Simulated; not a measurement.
# YbGaSn3: what a guessed cell relaxes into, part 2 of 2

Aim: relax a trial structure of YbGaSn3 and see where it ends.

DFT PBE, scalar-relativistic, plane waves, PAW. The steps go on from the part before.

## (4) Spin check on a coarse mesh

The input, input.yaml:

```yaml
crystal:
  lattice:
    - [5.4024934314, 0.0, 0.0]
    - [0.0, 5.4024934314, 0.0]
    - [0.0, 0.0, 5.4024934314]
  atoms:
    - { symbol: Yb, position: [0.0, 0.0, 0.0], spin: 1.0 }
    - { symbol: Ga, position: [0.5, 0.5, 0.5] }
    - { symbol: Sn, position: [0.0, 0.5, 0.5] }
    - { symbol: Sn, position: [0.5, 0.0, 0.5] }
    - { symbol: Sn, position: [0.5, 0.5, 0.0] }
basis:
  ecutwfc: 420
kpoints:
  mp_grid: { grid: [4, 4, 4] }
hamiltonian:
  xc: pbe
scf:
  occupations: { method: gaussian, width: 0.1 }
  lower_state_search: "off"
output:
  forces: true
  stress: true
  eigenvalues: true
  populations: true
magnetization:
  spin_polarized: true
```

The run is started by

```console
dft run input.yaml --threads 1 --pin off --max-ram 2048MiB --backend cpu --events-out ev --progress --plain --runs-dir out
```

Standard output, shortened:

```text
[...]
SCF converged after 23 iterations
Magnetization: -0.0000 μB (39.5000 up, 39.5000 down)
Absolute magnetization: 0.0000 μB (∫|ρ↑−ρ↓|, with the PAW one-centre terms)
Spin contamination: 0.0000 ħ² per cell (⟨S²⟩ above its minimum at these occupations)
[...]
       -0.000000       0.111350       0.000000
        0.000000       0.000000       0.111350
  P = ⅓ Tr σ = 0.1114 GPa (1.114 kbar)
--- Band table (eV; the first three rows and the last of 20) ---
[...]
--- Löwdin populations: 5 sites ---
  site symbol       q [e]    m [muB]
     0     Yb     23.7921    -0.0000
     1     Ga     13.4531     0.0000
     2     Sn     13.8653    -0.0000
     3     Sn     13.8653    -0.0000
     4     Sn     13.8653    -0.0000
  spilling = 0.002012 (of n_electrons = 79.000000)
```

Wall time 29 s (1 thread of Arm Neoverse V1, shared host); peak memory 0.51 GiB.

Site by site:

| atom | Löwdin electrons |
| --- | --- |
| Yb1 | 23.79 |
| Ga2 | 13.45 |
| Sn3 | 13.87 |
| Sn4 | 13.87 |
| Sn5 | 13.87 |

The Löwdin counts miss 0.16 of the 79 electrons, which the atomic orbitals do not span, so they are no charges.

The same cell is solved with trial moments on Yb. The largest site moment that stays is 0.00 μB and the cell's total 0.00 μB. The workflow keeps spin only above 0.25 μB on a site, so the next run goes without spin.

## (5) Full relaxation

The end of the coarse run is made exact in the group found at a tolerance of 0.06 Å and reduced to its primitive cell.

The input, input.yaml:

```yaml
crystal:
  lattice:
    - [5.4024934314, 0.0, 0.0]
    - [0.0, 5.4024934314, 0.0]
    - [0.0, 0.0, 5.4024934314]
  atoms:
    - { symbol: Yb, position: [0.0, 0.0, 0.0] }
    - { symbol: Ga, position: [0.5, 0.5, 0.5] }
    - { symbol: Sn, position: [0.0, 0.5, 0.5] }
    - { symbol: Sn, position: [0.5, 0.0, 0.5] }
    - { symbol: Sn, position: [0.5, 0.5, 0.0] }
basis:
  ecutwfc: 420
kpoints:
  mp_grid: { grid: [8, 8, 8] }
hamiltonian:
  xc: pbe
scf:
  occupations: { method: gaussian, width: 0.1 }
output:
  forces: true
  stress: true
  eigenvalues: true
  write_density: true
  write_potential: true
  elf: true
  volumetric_format: npy
relax:
  adjacent_minimum: "off"
  f_tol: 0.01
  max_steps: 80
  cell: { stress_tol: 0.05 }
```

The run is started by

```console
dft run input.yaml --threads 1 --pin off --max-ram 2048MiB --backend cpu --events-out ev --progress --plain --runs-dir out
```

Standard output, shortened:

```text
Warning: RAYON_NUM_THREADS=1 ignored (pool sized by the plan → 1); use --threads N
[...]
Pseudopotentials: kind: paw
Pseudopotential: Yb, paw, valence charge 24, recommended cutoff 420 eV (normal), Yb.paw
Pseudopotential: Ga, paw, valence charge 13, recommended cutoff 420 eV (normal), Ga.paw
Pseudopotential: Sn, paw, valence charge 14, recommended cutoff 420 eV (normal), Sn.paw
Functional definition: PBE
[...]
Crystal: 5 atoms, lattice volume = 157.682 Å³
[...]
  cell:  # Å, volume = 155.1275 Å³
    - [5.373158275604882, 1.4444474582904269e-34, 1.925929944387236e-34]
    - [4.012354050806741e-34, 5.373158275604882, 0.0]
    - [1.925929944387236e-34, 0.0, 5.373158275604882]
  atoms:
    - { symbol: Yb, position: [2.6736681435342926e-36, 4.0847707752467694e-37, 4.827456370197224e-37] }
    - { symbol: Ga, position: [0.5, 0.5, 0.5] }
    - { symbol: Sn, position: [2.673668143499175e-36, 0.5, 0.5] }
    - { symbol: Sn, position: [0.5, -3.3420851783789885e-37, 0.5] }
    - { symbol: Sn, position: [0.5, 0.5, 1.225431232425956e-36] }
```

Wall time 95 s (1 thread of Arm Neoverse V1, shared host); peak memory 0.55 GiB.

The steps of the relaxation:

```csv
step,energy from step 1 (eV/cell),largest force component (eV/Å),pressure (GPa),volume (Å³)
1,0.0000,0.0000,-0.56,157.68
2,-0.0049,0.0000,-0.09,155.52
3,-0.0051,0.0000,0.00,155.13
4,-0.0045,0.0000,0.00,155.13
```

Step 1 is the start. Step 4 repeats the geometry before it on a plane-wave basis chosen anew for that cell, so its energy need not be comparable with the rows above.

|  | before | after | change |
| --- | --- | --- | --- |
| a (Å) | 5.402 | 5.373 | -0.5 % |
| b (Å) | 5.402 | 5.373 | -0.5 % |
| c (Å) | 5.402 | 5.373 | -0.5 % |
| volume (Å³/atom) | 31.54 | 31.03 | -1.6 % |
| shortest distance (Å) | 2.701 | 2.687 | -0.5 % |
| space group (0.01 Å) | Pm-3m | Pm-3m | same |

Forces and stress were held to the start's 48 operations: a distortion of lower symmetry was not tested.

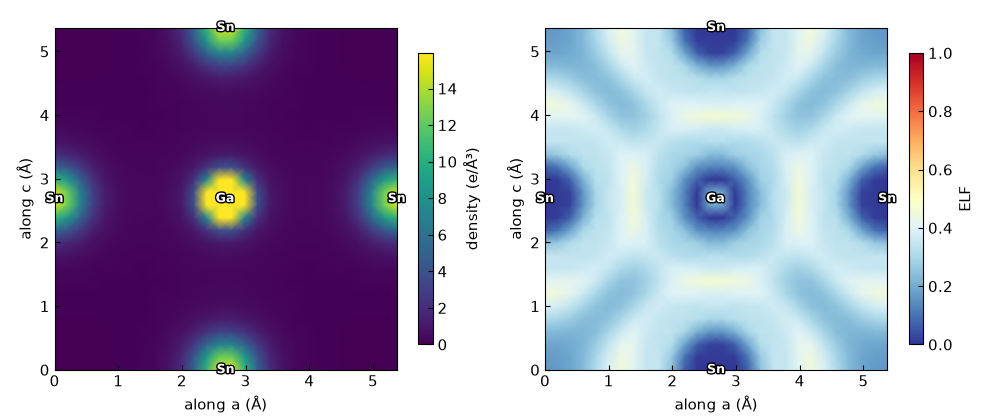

Density (left) and ELF (right) in a lattice plane of the grid's cell (edges 5.37 and 5.37 Å, at 0.500 of the third edge), which holds Ga and Sn. Only atoms in the plane are labelled; the density scale stops at 15.95 e/Å³. Both are smooth fields of the valence electrons: close to the nuclei they are not physical.

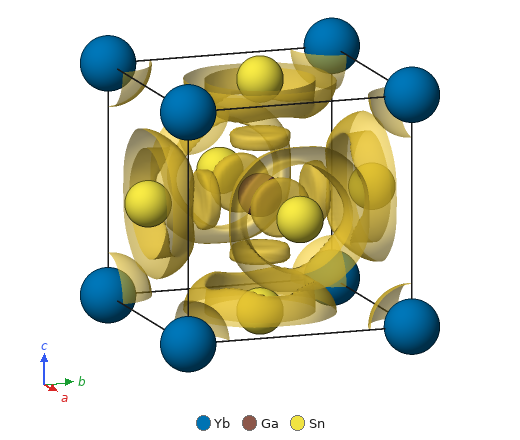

Surface of ELF = 0.40, drawn in one cell.

Outside the cores ELF peaks at 0.48 beside Sn, off the lines to its neighbours, 1.5 Å from Sn; 0.46 on the Ga–Sn line, 1.3 Å from Ga.

## (6) Changing settings: xc_grid 1

The input, input.yaml:

```yaml
crystal:
  lattice:
    - [5.3731582756, 0.0, 0.0]
    - [0.0, 5.3731582756, 0.0]
    - [0.0, 0.0, 5.3731582756]
  atoms:
    - { symbol: Yb, position: [0.0, 0.0, 0.0] }
    - { symbol: Ga, position: [0.5, 0.5, 0.5] }
    - { symbol: Sn, position: [0.0, 0.5, 0.5] }
    - { symbol: Sn, position: [0.5, 0.0, 0.5] }
    - { symbol: Sn, position: [0.5, 0.5, 0.0] }
basis:
  ecutwfc: 420
  xc_grid: 1
kpoints:
  mp_grid: { grid: [8, 8, 8] }
hamiltonian:
  xc: pbe
scf:
  occupations: { method: gaussian, width: 0.1 }
output:
  forces: true
  eigenvalues: true
  stress: true
```

The run is started by

```console
dft run input.yaml --threads 1 --pin off --max-ram 2048MiB --backend cpu --events-out ev --progress --plain --runs-dir out
```

Standard output, shortened:

```text
Warning: RAYON_NUM_THREADS=1 ignored (pool sized by the plan → 1); use --threads N
[...]
Pseudopotentials: kind: paw
Pseudopotential: Yb, paw, valence charge 24, recommended cutoff 420 eV (normal), Yb.paw
Pseudopotential: Ga, paw, valence charge 13, recommended cutoff 420 eV (normal), Ga.paw
Pseudopotential: Sn, paw, valence charge 14, recommended cutoff 420 eV (normal), Sn.paw
Functional definition: PBE
[...]
Crystal: 5 atoms, lattice volume = 155.128 Å³
[...]
  atom   2  Ga     0.00000000    -0.00000000     0.00000000
  atom   3  Sn     0.00000000    -0.00000000     0.00000000
  atom   4  Sn     0.00000000    -0.00000000     0.00000000
  atom   5  Sn     0.00000000     0.00000000     0.00000000
[...]
--- Stress (GPa, compression-positive) ---
        0.001342       0.000000      -0.000000
        0.000000       0.001342       0.000000
       -0.000000       0.000000       0.001342
  P = ⅓ Tr σ = 0.0013 GPa (0.013 kbar)
--- Band table (eV; the first three rows and the last of 35) ---
[...]
```

Run time: 20 s. Hardware: 1 thread of Arm Neoverse V1, shared host; peak memory 0.51 GiB.

| run | ending | energy change | pressure (GPa) | gap (eV) | force (eV/Å) | cycles | time |
| --- | --- | --- | --- | --- | --- | --- | --- |
| step 5 | converged | 0 | 0.0 | 0.00 | 0.00 | - | 95 s |
| variant | converged | 0.0 meV/atom | 0.0 | 0.00 | 0.00 | 9 | 20 s |

Changing the numerical grids leaves the energy as it was (0.0 meV/atom).

## (7) Summary of results

What follows sums up all 2 parts. Changes of volume or cell count from the first structure of part 1.

```
                              quantity                                                                      value
symmetry at the end (tolerance 0.05 Å)                                                space group Pm-3m (No. 221)
                     conventional cell  a = 5.373 Å, b = 5.373 Å, c = 5.373 Å, α = 90.00°, β = 90.00°, γ = 90.00°
                                volume                                                              31.03 Å³/atom
     energy over the elements, grey Sn                                                              +0.12 eV/atom
                       gap on the mesh                                                               none (metal)
```

In words: The space group Pm-3m (No. 221) is kept, and the volume per atom grows by 14.8 % from the first guess. With a positive formation energy it can't be a ground state. No finished test with a distortion of lower symmetry is shown, so the end may be a saddle point. Spin-orbit coupling is left out for Yb. Where the f shell of Ce or Yb is open, it has no Hubbard U here, which places its levels poorly. Other magnetic orders were not searched.
